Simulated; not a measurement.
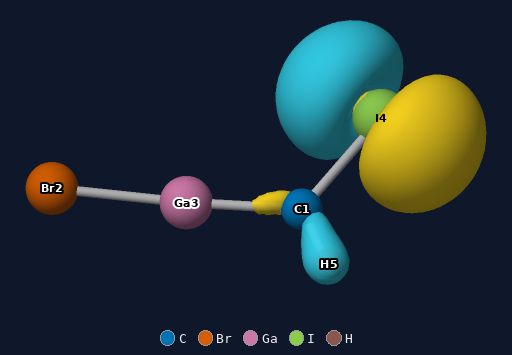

Figure. CHBrGaI (SMILES [Br][Ga+][CH]I) (charge +1, doublet). The HOMO−1 (α) at ±0.15 Å⁻³ᐟ² (yellow and cyan are the two phases), seen at a tilt.

Geometry: B3LYP-D3(BJ)/def2-SVP; core potentials replace the inner electrons of I.

Method: isolated molecule in a Gaussian basis; Kohn-Sham density functional theory, functional PBE0.

Input

```
crystal:
  periodic: [false, false, false]
  atoms:
    - symbol: C
      position_ang: [0.021160, 0.452816, -0.751533]
    - symbol: Br
      position_ang: [0.700661, -1.769466, 2.601044]
    - symbol: Ga
      position_ang: [0.357141, -0.608635, 0.763037]
    - symbol: I
      position_ang: [-0.927795, 2.256757, -0.634548]
    - symbol: H
      position_ang: [0.340434, 0.102289, -1.739991]
basis:
  gaussian:
    orbitals: def2-TZVPD
magnetization:
  spin_polarized: true
  initial_magnetization: 1
total_charge: 1
output: {forces: true, orbitals: {seedname: orbitals}}
hamiltonian:
  xc: pbe0
```

Command:

```sh
dft run input.yaml --threads 2 --pin off --max-ram 4350MiB --events-out events.jsonl --progress --plain --runs-dir runs
```

**Describe this orbital and give its energy.**

It lies mainly on I4 (about 85 %); it is symmetric in the molecular plane (an in-plane orbital: σ, lone-pair or in-plane π type); largely a lone pair of I4. Its energy is −12.46 eV.

The run behind this (5 atoms in its input) took 20 s on 2 threads of Arm Neoverse V1. The host was shared, and the program was a development build.
